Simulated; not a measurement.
# TiTe2 monolayer (1T): modes against biaxial strain in the plane of the sheet

Wanted: the shifts of the zone-centre modes of TiTe2 monolayer (1T) with strain.

Calculated with an electronic-structure code; DFT PBE, scalar-relativistic, plane waves, PAW; PAW set soft_1.

## (1) The structure

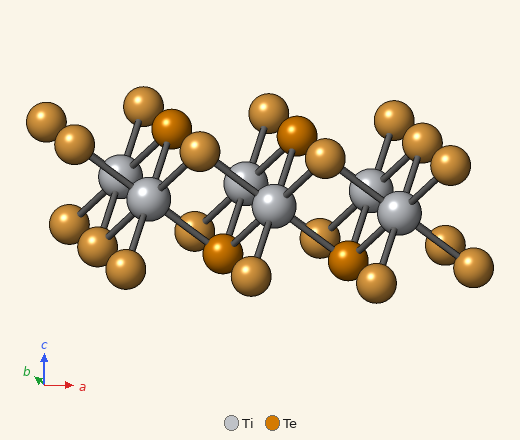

The starting structure, seen slightly off an axis (titanium light grey, tellurium orange). 2×1×1 cells are drawn. Some periodic images of atoms are drawn too.

The cell holds 3 atoms: 1 Ti and 2 Te. Its edges and angles: a = 3.730 Å, b = 3.730 Å, c = 30.424 Å, α = 90.0°, β = 90.0°, γ = 120.0°. Vacuum lies along c. The height across the vacuum is the one that the program set for its solve, not the one typed.

## (2) A rough relaxation first

A rough relaxation comes first, because large forces or stress need no tight tolerances yet. The program lengthens the typed cell of 20.0 Å along the normal to 30.4 Å, as its cut-off of the electrostatics needs, and moves no atom.

Input file input.yaml:

```yaml
crystal:
  lattice:
    - [3.73, 0.0, 0.0]
    - [-1.865, 3.23027, 0.0]
    - [0.0, 0.0, 20.0]
  atoms:
    - { symbol: Ti, position: [0.0, 0.0, 0.5] }
    - { symbol: Te, position: [0.333333, 0.666667, 0.5828] }
    - { symbol: Te, position: [0.666667, 0.333333, 0.4172] }
  periodic: [true, true, false]
kpoints:
  mp_grid: { grid: [6, 6, 1] }
hamiltonian:
  xc: pbe
  pseudopotentials: { kind: paw, paw: { folder: soft_1 } }
scf:
  occupations: { method: gaussian, width: 0.1 }
output:
  forces: true
  stress: true
  eigenvalues: true
relax:
  adjacent_minimum: "off"
  f_tol: 0.05
  max_steps: 80
  cell: { stress_2d_tol: 0.02 }
```

Launch:

```console
dft run input.yaml --threads 8 --pin off --max-ram 16384MiB --backend cpu --events-out ev --progress --plain --runs-dir out
```

Numbers of over 12 decimals in the logs are rounded to 6 here.

Log:

```text
[...]
F+E_penalty+E_count = -16461.83639175 eV   max|allowed force component| = 1.837e-5 eV/Å   (the final SCF, on the basis selected at the relaxed cell)
  cell:  # Å, volume = 376.6749 Å³
    - [3.781028, 0, 0]
    - [-1.890514, 3.274466, 0]
    - [0, 0, 30.424]
  atoms:
    - { symbol: Ti, position: [0, 0, 0.328688] }
    - { symbol: Te, position: [0.333333, 0.666667, 0.385354] }
    - { symbol: Te, position: [0.666667, 0.333333, 0.272021] }
[key lines of the parts left out:]
SCF converged after 7 iterations
Free energy (F): -16461.836392 eV
Fermi energy:    -4.963018 eV
P = ½ c Tr σ = -0.0025 N/m
```

Run time: 3.7 s. Hardware: 8 threads of AMD EPYC 9B45 (Zen 5), shared host; peak memory 0.84 GiB.

The steps of the relaxation:

| step | energy less that of the first step (eV) | largest force component (eV/Å) | volume (Å³) |
| --- | --- | --- | --- |
| 1 | 0.0000 | 0.8236 | 366.58 |
| 2 | 0.0149 | 0.7990 | 371.41 |
| 3 | -0.0789 | 0.0952 | 372.84 |
| 4 | -0.0808 | 0.0175 | 374.88 |
| 5 | -0.0810 | 0.0071 | 376.61 |
| 6 | -0.0810 | 0.0001 | 376.67 |
| 7* | -0.0814 | 0.0000 | 376.67 |

Relaxation steps marked * repeat the geometry before them on a plane-wave basis chosen anew for their cell, so energy and pressure can jump there. Relaxation step 2 was tried and not accepted.

The run keeps the 12 symmetry operations that it works with, so distortions that break them were not tested.

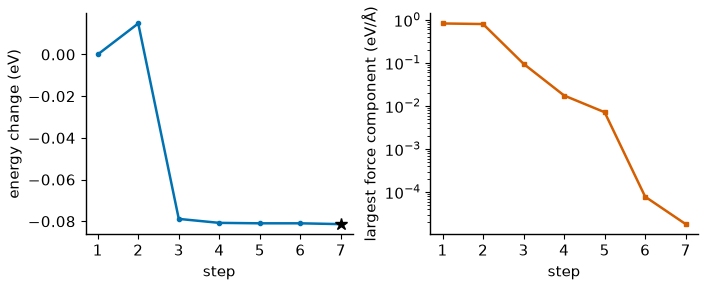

Energy and largest force along the relaxation. Stars mark steps on a basis chosen anew.

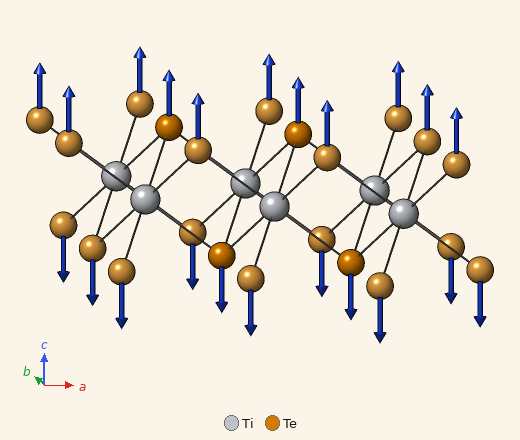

Displacements in the relaxation, exaggerated, measured against the changing cell; the longest in the cell stands for 0.07 Å. 2×1×1 cells are drawn. Some periodic images of atoms are drawn too.

| cell as run | before | after | change |
| --- | --- | --- | --- |
| a (Å) | 3.730 | 3.781 | +1.4 % |
| b (Å) | 3.730 | 3.781 | +1.4 % |

The atoms that moved most (Å, along periodic axes as changes of fractional coordinates times the final cell, across vacuum about the mean position):

| atom | dx | dy | dz | length |
| --- | --- | --- | --- | --- |
| Te3 | 0.000 | 0.000 | -0.068 | 0.068 |
| Te2 | 0.000 | 0.000 | 0.068 | 0.068 |

The relaxed structure:

```
Ti Te
1.0
     3.78103    0.00000    0.00000
    -1.89051    3.27447    0.00000
     0.00000    0.00000   30.42400
Ti Te
1 2
Direct
  0.00000 0.00000 0.32869
  0.33333 0.66667 0.38535
  0.66667 0.33333 0.27202
```

This step gave:

* gap on the k-mesh: 0 eV
* area per atom: 4.127 Å²

The relaxation ends with a largest force component of 1.8e-5 eV/Å.

## (3) Relaxation

Harmonic phonons are second derivatives at a point where the forces vanish, and they are wanted at zero stress, so atoms and cell are relaxed first.

Input file input.yaml:

```yaml
crystal:
  lattice:
    - [3.781027672, 0.0, 0.0]
    - [-1.890513836, 3.2744660164, 0.0]
    - [0.0, 0.0, 30.424]
  atoms:
    - { symbol: Ti, position: [0.0, 0.0, 0.328687878] }
    - { symbol: Te, position: [0.3333333333, 0.6666666667, 0.3853542884] }
    - { symbol: Te, position: [0.6666666667, 0.3333333333, 0.2720214676] }
  periodic: [true, true, false]
kpoints:
  mp_grid: { grid: [12, 12, 1] }
hamiltonian:
  xc: pbe
  pseudopotentials: { kind: paw, paw: { folder: soft_1 } }
scf:
  occupations: { method: gaussian, width: 0.1 }
output:
  forces: true
  stress: true
  eigenvalues: true
  write_density: true
  write_potential: true
  elf: true
  volumetric_format: npy
relax:
  adjacent_minimum: "off"
  f_tol: 0.005
  max_steps: 80
  cell: { stress_2d_tol: 0.02 }
```

Log:

```text
[...]
Crystal: 3 atoms, lattice volume = 376.675 Å³
Basis set: ecut = 420 eV, 7361 PW (Γ), exchange–correlation on 54×54×432 points (8 copies of the dense FFT grid, shifted against one another)
Bands: 27, of which v1, the nominal top of the filled ones, is band 22 counted from 1 (21 counted from 0)
Symmetry: 12 space group operations
[...]
k-points: 19 of 144
[...]
SCF iter   9: F=-16461.851997 eV  HF=-16461.851997 eV  |F-HF|=8.61e-9  |Δ(HF+E_count)|=   1.52e-7  Δρ=8.39e-7  dr2=8.79e-9  ethr=2.27e-10  ⟨swp⟩=20.8  Hψ=4974  notcnv=0
SCF 1 converged in 9 iterations: F = -16461.851997 eV  dr2 = 8.79e-9
[...]
relax step   1: F+E_penalty+E_count = -16461.85199705 eV  Δ(F+E_penalty+E_count) = +0.000e0 eV  max|allowed force component| = 5.284e-2 eV/Å  Δτ_max = 0.0000 Å  P = -0.280 N/m  Ω = 376.675 Å³  fix = [c, alpha, beta]  reactions: c -0.000 N/m  (9 SCF iters, dr2 threshold 1.00e-7 eV, accepted)
Crystal: 3 atoms, lattice volume = 372.598 Å³
Basis set: ecut = 420 eV, 7337 PW (Γ), exchange–correlation on 54×54×432 points (8 copies of the dense FFT grid, shifted against one another)
[...]
SCF iter   6: F=-16461.853408 eV  HF=-16461.853408 eV  |F-HF|=6.82e-8  |Δ(HF+E_count)|=   1.52e-7  Δρ=1.84e-6  dr2=3.16e-8  ethr=3.97e-10  ⟨swp⟩=17.1  Hψ=5678  notcnv=0
SCF 2 converged in 6 iterations: F = -16461.853408 eV  dr2 = 3.16e-8
relax step   2: F+E_penalty+E_count = -16461.85340828 eV  Δ(F+E_penalty+E_count) = -1.411e-3 eV  max|allowed force component| = 9.831e-2 eV/Å  Δτ_max = 0.0272 Å  P = -0.313 N/m  Ω = 372.598 Å³  energy of the carried Pulay correction = +1.697e-4 eV  fix = [c, alpha, beta]  reactions: c -0.000 N/m  (6 SCF iters, dr2 threshold 1.75e-7 eV, accepted)
Crystal: 3 atoms, lattice volume = 372.505 Å³
[...]
SCF iter   6: F=-16461.854540 eV  HF=-16461.854540 eV  |F-HF|=1.13e-8  |Δ(HF+E_count)|=   4.20e-8  Δρ=1.26e-6  dr2=3.12e-8  ethr=6.82e-10  ⟨swp⟩=18.5  Hψ=5027  notcnv=0
SCF 3 converged in 6 iterations: F = -16461.854540 eV  dr2 = 3.12e-8
relax step   3: F+E_penalty+E_count = -16461.85454023 eV  Δ(F+E_penalty+E_count) = -1.132e-3 eV  max|allowed force component| = 2.134e-2 eV/Å  Δτ_max = 0.0091 Å  P = -0.139 N/m  Ω = 372.505 Å³  energy of the carried Pulay correction = +1.736e-4 eV  fix = [c, alpha, beta]  reactions: c -0.000 N/m  (6 SCF iters, dr2 threshold 3.00e-7 eV, accepted)
[...]
relax step   4: F+E_penalty+E_count = -16461.85474416 eV  Δ(F+E_penalty+E_count) = -2.039e-4 eV  max|allowed force component| = 5.185e-4 eV/Å  Δτ_max = 0.0005 Å  P = -0.022 N/m  Ω = 371.575 Å³  energy of the carried Pulay correction = +2.128e-4 eV  fix = [c, alpha, beta]  reactions: c -0.000 N/m  (6 SCF iters, dr2 threshold 2.85e-8 eV, accepted)
[...]
relax step   5: F+E_penalty+E_count = -16461.85476418 eV  Δ(F+E_penalty+E_count) = -2.002e-5 eV  max|allowed force component| = 4.403e-4 eV/Å  Δτ_max = 0.0007 Å  P = +0.000 N/m  Ω = 371.276 Å³  energy of the carried Pulay correction = +2.254e-4 eV  fix = [c, alpha, beta]  reactions: c +0.000 N/m  (5 SCF iters, dr2 threshold 6.79e-10 eV, accepted)
[...]
SCF iter   7: F=-16461.854532 eV  HF=-16461.854532 eV  |F-HF|=2.91e-11  |Δ(HF+E_count)|=  2.55e-11  Δρ=9.56e-9  dr2=5.85e-13  ethr=1.00e-12  ⟨swp⟩=13.8  Hψ=3715  notcnv=0
SCF 6 converged in 7 iterations: F = -16461.854532 eV  dr2 = 5.85e-13
relax step   6: F+E_penalty+E_count = -16461.85453189 eV  Δ(F+E_penalty+E_count) = +2.323e-4 eV  max|allowed force component| = 4.909e-4 eV/Å  Δτ_max = 0.0000 Å  P = +0.001 N/m  Ω = 371.276 Å³  fix = [c, alpha, beta]  reactions: c +0.000 N/m  stress off target by 1.04e-3 N/m on what of the cell is left free  SCF on the basis re-selected at this cell (its energy is not comparable with the rows above)  (7 SCF iters)
basis re-selected at this cell: Δ(F+E_penalty+E_count) = +2.323e-4 eV, ΔP = +0.001 N/m vs the last step (what re-selecting the basis moved, of the pressure what is left beyond the Pulay correction that the steps carried, after the strain that the cell walked since its last selection, with what the two solves' SCF thresholds leave and, on support functions, any second-order correction that the steps lacked; it is no m [...]
SCF converged after 7 iterations
Free energy (F): -16461.854532 eV
[...]
Internal energy: -16461.847964 eV  (E = F + TS)
E sigma→0 (E₀):  -16461.851248 eV
Entropy (-TS):   -0.006568 eV (-2.189 meV/atom)
Fermi energy:    -4.859837 eV
[...]
--- Forces (eV/Å), atoms counted from 1 ---
  atom   1  Ti     0.00000000     0.00000000     0.00000000
  atom   2  Te    -0.00000000     0.00000000     0.00049091
  atom   3  Te    -0.00000000    -0.00000000    -0.00049091
  max |Σ_I F_I| component: 9.25e-18 eV/Å
--- 2D stress c σ (N/m, compression-positive) ---
        0.001041       0.000000      -0.000000
       -0.000000       0.001041      -0.000000
       -0.000000      -0.000000       0.000000
  P = ½ c Tr σ = 0.0010 N/m
--- Band table (eV; the first three rows and the last of 19) ---
  k-point 0: bands = [... 18 lower, -6.3057, -6.2729, -4.4154, -4.4154, -4.3400, -3.6982, -3.6982, -1.4840, ... 1 higher]
  k-point 1: bands = [... 18 lower, -6.2954, -5.9310, -4.8838, -4.6415, -4.3898, -3.6839, -3.5468, -1.9357, ... 1 higher]
  k-point 2: bands = [... 18 lower, -6.2832, -6.0320, -5.7274, -5.0125, -4.4854, -3.6124, -3.3991, -2.5340, ... 1 higher]
  k-point 18: bands = [... 18 lower, -8.4507, -7.5412, -6.7788, -6.7788, -3.7766, -3.6323, -3.6323, -2.4209, ... 1 higher]
--- Relaxed structure (5 steps of the walk, 5 accepted, 1 SCFs on fresh bases) ---
[...]
cell:  # Å, volume = 371.2760 Å³
    - [3.753833, 0, 0]
    - [-1.876917, 3.250915, 0]
    - [0, 0, 30.424]
  atoms:
    - { symbol: Ti, position: [0, 0, 0.328687878] }
    - { symbol: Te, position: [0.333333, 0.666667, 0.385957] }
    - { symbol: Te, position: [0.666667, 0.333333, 0.271419] }
```

Elapsed: 5.8 s, on 8 threads; peak memory 1.1 GiB; 38 s of CPU time.

Step by step:

| step | energy less that of the first step (eV) | largest force component (eV/Å) | volume (Å³) |
| --- | --- | --- | --- |
| 1 | 0.0000 | 0.0528 | 376.67 |
| 2 | -0.0014 | 0.0983 | 372.60 |
| 3 | -0.0025 | 0.0213 | 372.50 |
| 4 | -0.0027 | 0.0005 | 371.57 |
| 5 | -0.0028 | 0.0004 | 371.28 |
| 6* | -0.0025 | 0.0005 | 371.28 |

Relaxation steps marked * repeat the geometry before them on a plane-wave basis chosen anew for their cell, so energy and pressure can jump there.

Forces are held to the 12 operations that the run works with; a distortion that breaks them can't arise in this run.

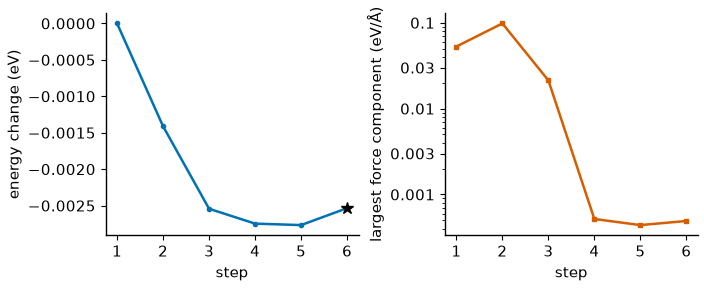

Energy and largest force along the relaxation. Stars mark steps on a basis chosen anew.

| cell as run | before | after | change |
| --- | --- | --- | --- |
| a (Å) | 3.781 | 3.754 | -0.7 % |
| b (Å) | 3.781 | 3.754 | -0.7 % |

The atoms that moved most (Å, along periodic axes as changes of fractional coordinates times the final cell, across vacuum about the mean position):

| atom | dx | dy | dz | length |
| --- | --- | --- | --- | --- |
| Te2 | 0.000 | 0.000 | 0.018 | 0.018 |
| Te3 | 0.000 | 0.000 | -0.018 | 0.018 |

Final coordinates:

```xyz
3
Lattice="3.7538 0.0000 0.0000 -1.8769 3.2509 0.0000 0.0000 0.0000 30.4240" Properties=species:S:1:pos:R:3
Ti    0.0000    0.0000   10.0000
Te    0.0000    2.1673   11.7423
Te    1.8769    1.0836    8.2577
```

This step gave:

```yaml
area_per_atom: 4.068 Å²
```

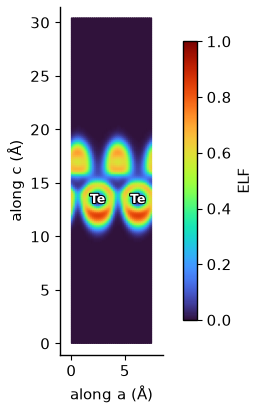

ELF in the ac plane at fractional y = 0.333, with atoms of Te within 0.2 Å of it. It is the smooth field of the valence electrons, not physical close to the nuclei.

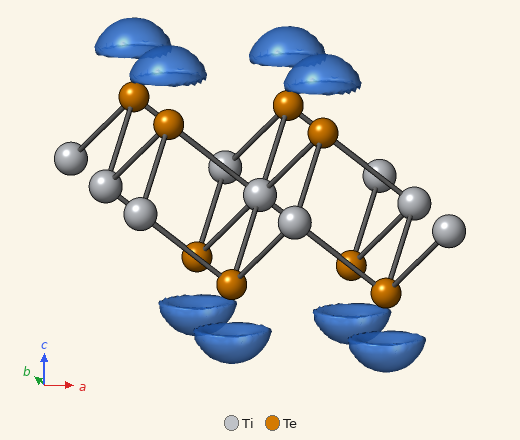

Surface of ELF = 0.77. 2×2×1 cells are drawn.

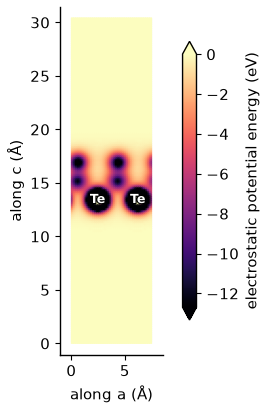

Electrostatic potential energy in the ac plane at fractional y = 0.333, with atoms of Te within 0.2 Å of it. With pseudopotentials it is smooth inside the atoms' cores, unlike the true potential.

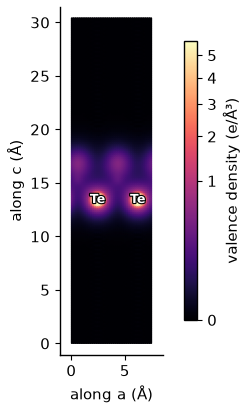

Valence density in the ac plane at fractional y = 0.333, with atoms of Te within 0.2 Å of it. It is the smooth field of the valence electrons, not physical close to the nuclei. The colour scale is stretched toward low values.

## (4) Tight relaxation

Phonons need small forces and stress, so the relaxation is finished with tight tolerances on 12×12×1 k points.

input.yaml, the sections that differ from step 3:

```yaml
crystal:
  lattice:
    - [3.7538330906, 0.0, 0.0]
    - [-1.8769165453, 3.2509148181, 0.0]
    - [0.0, 0.0, 30.424]
  atoms:
    - { symbol: Ti, position: [0.0, 0.0, 0.328687878] }
    - { symbol: Te, position: [0.3333333333, 0.6666666667, 0.3859565477] }
    - { symbol: Te, position: [0.6666666667, 0.3333333333, 0.2714192083] }
  periodic: [true, true, false]
scf:
  occupations: { method: methfessel_paxton, width: 0.2 }
relax:
  adjacent_minimum: "off"
  f_tol: 0.001
  max_steps: 60
  cell: { stress_2d_tol: 0.002 }
# kpoints, hamiltonian, output: as in step 3
```

Log:

```text
[...]
Crystal: 3 atoms, lattice volume = 371.276 Å³
Basis set: ecut = 420 eV, 7313 PW (Γ), exchange–correlation on 54×54×432 points (8 copies of the dense FFT grid, shifted against one another)
Bands: 27, of which v1, the nominal top of the filled ones, is band 22 counted from 1 (21 counted from 0)
Symmetry: 12 space group operations
[...]
k-points: 19 of 144
[...]
--- Relaxed structure (3 steps of the walk, 2 accepted, 1 SCFs on fresh bases) ---
[...]
cell:  # Å, volume = 371.3066 Å³
    - [3.753988, 0.0, 0]
    - [-1.876994, 3.251049, 0]
    - [0, 0, 30.424]
  atoms:
    - { symbol: Ti, position: [0, 0, 0.328688] }
    - { symbol: Te, position: [0.333333, 0.666667, 0.385943] }
    - { symbol: Te, position: [0.666667, 0.333333, 0.271433] }
[key lines of the parts left out:]
SCF converged after 10 iterations
Free energy (F): -16461.850823 eV
Fermi energy:    -4.838961 eV
P = ½ c Tr σ = 0.0009 N/m
```

Wall time 3.7 s (8 threads); peak memory 1.1 GiB.

Little changed from the start: no atom moved by 0.005 Å and no cell edge by 0.1 %.

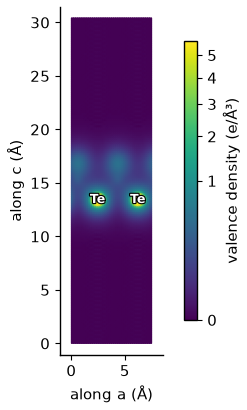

Valence density in the ac plane at fractional y = 0.333, with atoms of Te within 0.2 Å of it. It is the smooth field of the valence electrons, not physical close to the nuclei. The colour scale is stretched toward low values.

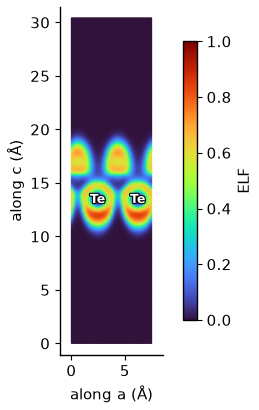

ELF in the ac plane at fractional y = 0.333, with atoms of Te within 0.2 Å of it. It is the smooth field of the valence electrons, not physical close to the nuclei.

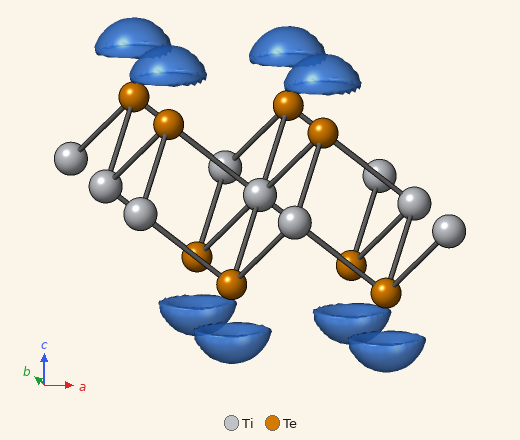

Surface of ELF = 0.77. 2×2×1 cells are drawn.

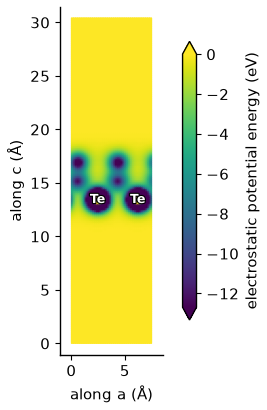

Electrostatic potential energy in the ac plane at fractional y = 0.333, with atoms of Te within 0.2 Å of it. With pseudopotentials it is smooth inside the atoms' cores, unlike the true potential.

The largest force component left is 0.038 meV/Å, within the tolerances set.

(Continued in part 2 of 2.)

[Logs are printed without paths, hosts, clocks, repeated set-up lines and the standing remarks that a program may print on its own settings, such as how far it seeks lower states.]

[Hosts, paths, dates, database ids (printed as entryN), source tags and the programs' standing remarks are cut or masked in the printed files.]
